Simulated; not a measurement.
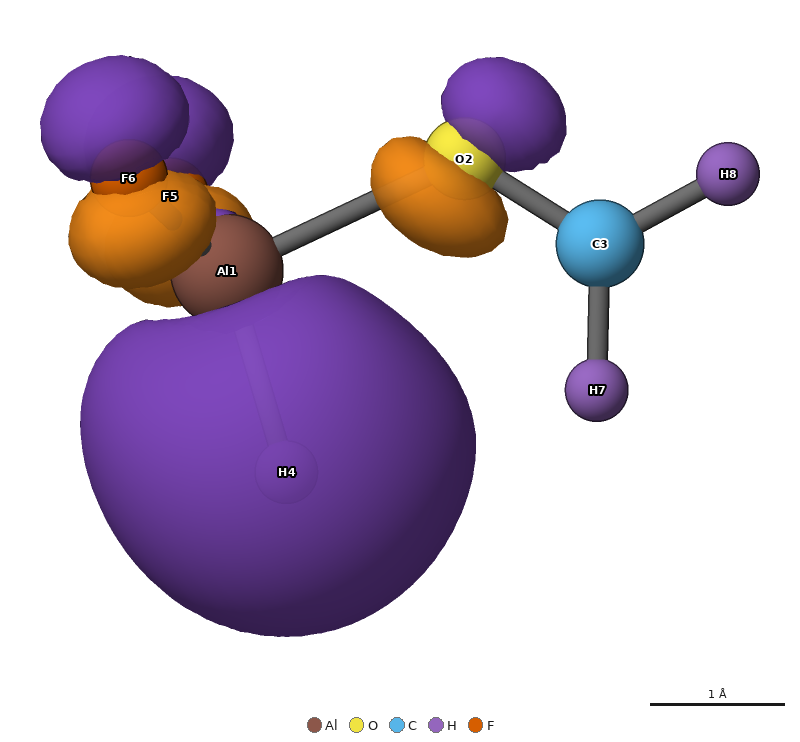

Figure 1: CH₃AlF₂O. The HOMO at ±0.1 Å⁻³ᐟ² (orange and purple are the two phases), seen at a tilt.

The product side of a reaction path; geometry: PBE0-D4/def2-TZVP.

All numbers below come from RKS PBE0-D4/def2-TZVPP.

The calculation's input:

```
crystal:
  periodic: [false, false, false]
  atoms:
    - {symbol: Al, position_ang: [-1.107155, 0.405844, 0.574124]}
    - {symbol: O, position_ang: [0.836692, 0.138729, 0.315676]}
    - {symbol: C, position_ang: [1.298374, -0.453381, -0.634964]}
    - {symbol: H, position_ang: [-1.617262, -0.341337, -0.725825]}
    - {symbol: F, position_ang: [-1.148904, 2.060117, 0.576826]}
    - {symbol: F, position_ang: [-1.290273, -0.365303, 2.026741]}
    - {symbol: H, position_ang: [0.642738, -0.876122, -1.409753]}
    - {symbol: H, position_ang: [2.385690, -0.568446, -0.722826]}
basis:
  gaussian: {orbitals: def2-TZVPP}
hamiltonian: {xc: pbe0, dispersion: d4}
output: {orbitals: {seedname: orbitals}}
```

Command:

```sh
dft run in.yaml --threads 4 --pin off --events-out ev --progress --plain --max-ram 9574MiB
```

Describe this orbital and give its energy.

Answer. Its weight (Hirshfeld) is mainly on H4 (about 50 %), Al1 (about 30 %), F5 (about 5 %) and F6 (about 5 %). Its energy is −8.80 eV.

Timing: the PBE0-D4/def2-TZVPP run behind this (8 atoms in its input) took 1.4 s of wall time on 4 threads of Arm Neoverse V2. The host was shared with other jobs. The program was a development build.
